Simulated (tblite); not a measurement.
# One shape, several levels: singlet [C2H5N2]+

We compute a comparison of 3 runs (IPEA1-xTB, GFN2-xTB, GFN1-xTB) of singlet [C2H5N2]+. 

The results are computed with tblite 0.8.0.

13 further runs of the same task are left out: 13 set aside as unsound or not needed.

### 1 The system as given

The species is [C2H5N2]+ (9 atoms), meant as a singlet with charge +1. SMILES of the parent species: `[N]=CCN`. Geometry: relaxed at GFN2-xTB. This is one conformer, not always the lowest. That shape belongs to the parent species and isn't relaxed for this state.

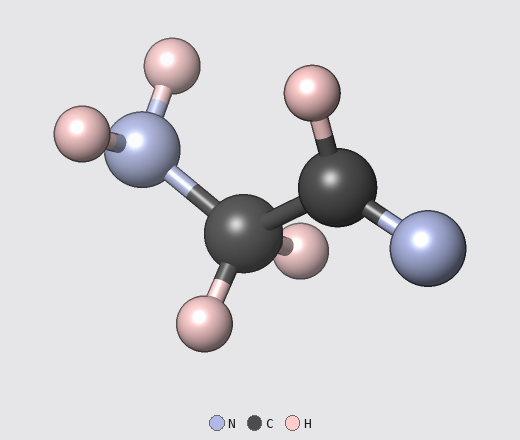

Viewed from a chosen angle; nitrogen light blue, carbon dark grey, hydrogen pink.

### 2 Energy and forces at IPEA1-xTB (run 1)

script.py

```python
# IPEA1-xTB energy and gradient with ASE
import json
import numpy as np
from ase import Atoms
from ase.units import Bohr
from tblite.ase import TBLite
from ase.units import kJ, mol as mol_
from ase.units import Debye

mol = Atoms(["N", "C", "C", "N", "H", "H", "H", "H", "H"], positions=Bohr * np.array([
    [1.166622, 2.621050, -3.336425],
    [0.052383, 1.073232, -2.062542],
    [0.817930, 0.309273, 0.681152],
    [-0.732722, -1.525746, 1.890463],
    [-1.623596, 0.037946, -2.708034],
    [2.752745, -0.402625, 0.571019],
    [0.815303, 2.045685, 1.795863],
    [-2.531931, -0.935471, 2.157463],
    [-0.716735, -3.223344, 1.011022],
]))
start = mol.get_positions()

mol.calc = TBLite(
    method="IPEA1-xTB",
    charge=1,
    accuracy=0.1,
    spin_polarization=1.0,
    verbosity=0,
)
print(f"E: {mol.get_potential_energy() / (kJ / mol_):.6f} kJ/mol")
print(f"Dipole: {np.linalg.norm(mol.get_dipole_moment()) / Debye:.4f} D")
for a, q in zip(mol, mol.get_charges()):
    print(f"{a.symbol}{a.index + 1} {q:+.4f}")
print("Forces (eV/angstrom):")
for a, F in zip(mol, mol.get_forces()):
    print(f"{a.symbol:<2} {F[0]:11.6f} {F[1]:11.6f} {F[2]:11.6f}")
json.dump(dict(energy=mol.get_potential_energy(), forces=mol.get_forces().tolist(), dipole=mol.get_dipole_moment().tolist(), charges=mol.get_charges().tolist(),
               symbols=mol.get_chemical_symbols(), start=start.tolist(), final=mol.positions.tolist()), open("results.json", "w"))
```

On the command line:

```
$ python script.py
```

Log:

```text
E: -38470.906519 kJ/mol
Dipole: 3.1377 D
N1 -0.0523
C2 +0.1508
C3 +0.0859
N4 -0.1908
H5 +0.2277
H6 +0.1437
H7 +0.1436
H8 +0.2457
H9 +0.2456
Forces (eV/angstrom):
N    -1.403574   -2.274017    2.246311
C     0.846406    2.219536   -3.030697
C    -0.464289   -1.741951    2.684336
N     1.102191    2.032761   -2.281742
H     0.465365    0.150418    0.444005
H    -0.185222    0.018247   -0.456117
H    -0.243606    0.098721   -0.406974
H    -0.296654    0.054622    0.553439
H     0.179384   -0.558339    0.247439
```

Run time: 0.21 s. Hardware: 1 thread of Intel Xeon at 2.70GHz, shared host.

### 3 Energy and gradient at GFN2-xTB (run 2)

xtb_job.py

```python
import json
import numpy as np
from tblite.interface import Calculator

symbols = ["N", "C", "C", "N", "H", "H", "H", "H", "H"]
numbers = np.array([7, 6, 6, 7, 1, 1, 1, 1, 1])
positions = np.array([  # bohr
    [1.166622, 2.621050, -3.336425],
    [0.052383, 1.073232, -2.062542],
    [0.817930, 0.309273, 0.681152],
    [-0.732722, -1.525746, 1.890463],
    [-1.623596, 0.037946, -2.708034],
    [2.752745, -0.402625, 0.571019],
    [0.815303, 2.045685, 1.795863],
    [-2.531931, -0.935471, 2.157463],
    [-0.716735, -3.223344, 1.011022],
])

xtb = Calculator("GFN2-xTB", numbers, positions, charge=1, uhf=0)
xtb.set("accuracy", 0.1)
wfn = xtb.singlepoint()

print(f"Energy: {wfn.get('energy') * 2625.4996:.8f} kJ/mol")
eps = np.atleast_2d(wfn.get("orbital-energies")) * 27.211386
occ = np.atleast_2d(wfn.get("orbital-occupations"))
filled = occ.sum(axis=0) if eps.shape[0] == 1 else occ[0]
homo = np.nonzero(filled > 0.5)[0].max()
print(f"HOMO {eps[0, homo]:.4f} eV")
if homo + 1 < eps.shape[1]:
    print(f"LUMO {eps[0, homo + 1]:.4f} eV, gap {eps[0, homo + 1] - eps[0, homo]:.4f} eV")
mu = wfn.get("dipole") * 2.541746
print(f"Dipole moment: {np.linalg.norm(mu):.4f} D, components " + " ".join(f"{c:.4f}" for c in mu))
q = wfn.get("charges")
g = wfn.get("gradient")
print("atom     charge      dE/dx        dE/dy        dE/dz   (Eh/bohr)")
for i, s in enumerate(symbols):
    print(f"{s:<2}{i + 1:<3} {q[i]:9.4f} {g[i, 0]:12.7f} {g[i, 1]:12.7f} {g[i, 2]:12.7f}")
print(f"gradient norm {np.linalg.norm(g):.6f} Eh/bohr")
out = {k: np.asarray(wfn.get(k)).tolist() for k in ("energy", "gradient", "charges", "dipole", "orbital-energies", "orbital-occupations")}
out.update(symbols=symbols, positions=(positions * 0.529177210903).tolist())
json.dump(out, open("results.json", "w"))
```

On the command line:

```
$ python xtb_job.py
```

Log:

```text
------------------------------------------------------------
  cycle        total energy    energy error   density error
------------------------------------------------------------
      1     -11.99363856839  -1.2167597E+01   2.0751897E-01
      2     -11.78471782616   2.0892074E-01   1.6575697E-01
      3     -11.93243193446  -1.4771411E-01   1.5798384E-01
      4     -12.01433412792  -8.1902193E-02   8.9877968E-02
      5     -12.04105813675  -2.6724009E-02   5.6909795E-02
      6     -12.06322830844  -2.2170172E-02   2.5235134E-02
      7     -12.06500418758  -1.7758791E-03   1.5719763E-02
      8     -12.06707843252  -2.0742449E-03   3.3494998E-03
      9     -12.06715664688  -7.8214362E-05   1.3621749E-03
     10     -12.06715488829   1.7585887E-06   1.3327320E-03
     11     -12.06716974280  -1.4854510E-05   3.6869344E-04
     12     -12.06717060151  -8.5871351E-07   2.0397735E-04
     13     -12.06717097516  -3.7364710E-07   1.2131578E-05
     14     -12.06717097433   8.3268503E-10   1.2156307E-05
     15     -12.06717097567  -1.3411086E-09   1.4809077E-06
------------------------------------------------------------

 total:                                   0.005 sec
Energy: -31682.35256975 kJ/mol
HOMO -17.8870 eV
LUMO -16.8139 eV, gap 1.0731 eV
Dipole moment: 2.3933 D, components -1.8547 -1.5124 0.0226
atom     charge      dE/dx        dE/dy        dE/dz   (Eh/bohr)
N 1      0.0197    0.0229615    0.0331673   -0.0287688
C 2      0.0862   -0.0174005   -0.0385142    0.0483338
C 3      0.0198    0.0136407    0.0318480   -0.0411474
N 4     -0.1631   -0.0138813   -0.0290040    0.0354134
H 5      0.2224   -0.0048728   -0.0029178   -0.0019015
H 6      0.1716   -0.0019291    0.0014645    0.0048413
H 7      0.1714    0.0027159   -0.0044638    0.0017313
H 8      0.2360    0.0026074    0.0000408   -0.0113427
H 9      0.2359   -0.0038416    0.0083792   -0.0071595
gradient norm 0.110118 Eh/bohr
```

Run time: 0.18 s. Hardware: 1 thread of Intel Xeon at 2.70GHz, shared host.

### 4 Energy and gradient at GFN1-xTB (run 3)

xtb_job.py

```python
import json
import numpy as np
from tblite.interface import Calculator

symbols = ["N", "C", "C", "N", "H", "H", "H", "H", "H"]
numbers = np.array([7, 6, 6, 7, 1, 1, 1, 1, 1])
positions = np.array([  # bohr
    [1.166622, 2.621050, -3.336425],
    [0.052383, 1.073232, -2.062542],
    [0.817930, 0.309273, 0.681152],
    [-0.732722, -1.525746, 1.890463],
    [-1.623596, 0.037946, -2.708034],
    [2.752745, -0.402625, 0.571019],
    [0.815303, 2.045685, 1.795863],
    [-2.531931, -0.935471, 2.157463],
    [-0.716735, -3.223344, 1.011022],
])

calc = Calculator("GFN1-xTB", numbers, positions, charge=1, uhf=0)
calc.set("verbosity", 0)
calc.set("accuracy", 0.1)
calc.add("spin-polarization", 1.0)
result = calc.singlepoint()

print(f"E(total): {result.get('energy') * 27.211386:.8f} eV")
eps = np.atleast_2d(result.get("orbital-energies")) * 27.211386
occ = np.atleast_2d(result.get("orbital-occupations"))
filled = occ.sum(axis=0) if eps.shape[0] == 1 else occ[0]
homo = np.nonzero(filled > 0.5)[0].max()
print("  MO   occupation   energy/eV")
for i in range(max(0, homo - 4), min(eps.shape[1], homo + 5)):
    print(f"{i + 1:4d} {filled[i]:10.4f} {eps[0, i]:12.4f}")
mu = result.get("dipole") * 2.541746
print(f"dipole: {np.linalg.norm(mu):.4f} D, components " + " ".join(f"{c:.4f}" for c in mu))
q = result.get("charges")
g = result.get("gradient")
print("atom     charge      dE/dx        dE/dy        dE/dz   (Eh/bohr)")
for i, s in enumerate(symbols):
    print(f"{s:<2}{i + 1:<3} {q[i]:9.4f} {g[i, 0]:12.7f} {g[i, 1]:12.7f} {g[i, 2]:12.7f}")
print(f"gradient norm {np.linalg.norm(g):.6f} Eh/bohr")
out = {k: np.asarray(result.get(k)).tolist() for k in ("energy", "gradient", "charges", "dipole", "orbital-energies", "orbital-occupations")}
out.update(symbols=symbols, positions=(positions * 0.529177210903).tolist())
json.dump(out, open("results.json", "w"))
```

On the command line:

```
$ python xtb_job.py
```

Log:

```text
E(total): -345.91817293 eV
  MO   occupation   energy/eV
   7     1.0000     -21.1506
   8     1.0000     -21.0646
   9     1.0000     -20.5782
  10     1.0000     -19.9162
  11     1.0000     -18.7060
  12     0.0000     -17.3713
  13     0.0000     -14.1748
  14     0.0000      -9.9055
  15     0.0000      -9.2958
dipole: 2.3924 D, components -1.9314 -1.1433 -0.8284
atom     charge      dE/dx        dE/dy        dE/dz   (Eh/bohr)
N 1      0.0059    0.0133219    0.0215416   -0.0212341
C 2      0.1969   -0.0028484   -0.0197624    0.0344392
C 3      0.1300    0.0028049    0.0210638   -0.0367983
N 4     -0.3060   -0.0080789   -0.0226976    0.0320659
H 5      0.1849   -0.0049391   -0.0033484   -0.0012049
H 6      0.1268   -0.0006270    0.0007301    0.0043840
H 7      0.1267    0.0023291   -0.0031148    0.0023345
H 8      0.2675    0.0013200   -0.0002048   -0.0084863
H 9      0.2673   -0.0032823    0.0057926   -0.0055001
gradient norm 0.079483 Eh/bohr
```

It took 0.16 s on 1 thread of Intel Xeon at 2.70GHz, shared host.

### 5 The series

```
run      level  spin polarization  energy (Eh)  largest force (eV/Å)  wall time
  1  IPEA1-xTB                  1   -14.652794                 3.851     0.21 s
  2   GFN2-xTB                  –   -12.067171                 3.302     0.18 s
  3   GFN1-xTB                  1   -12.712258                 2.185     0.16 s
```

### 6 Summary of results

```
                       quantity         value
            run 3: total energy  -12.71226 Eh
             run 3: HOMO energy     -18.71 eV
             run 3: LUMO energy     -17.37 eV
           run 3: HOMO–LUMO gap       1.33 eV
run 3: largest force on an atom    2.185 eV/Å
```

**Reading.** Force-field and semi-empirical energies have zeros of their own, so their totals don't compare. All runs together took 0.55 s, the longest 0.21 s.
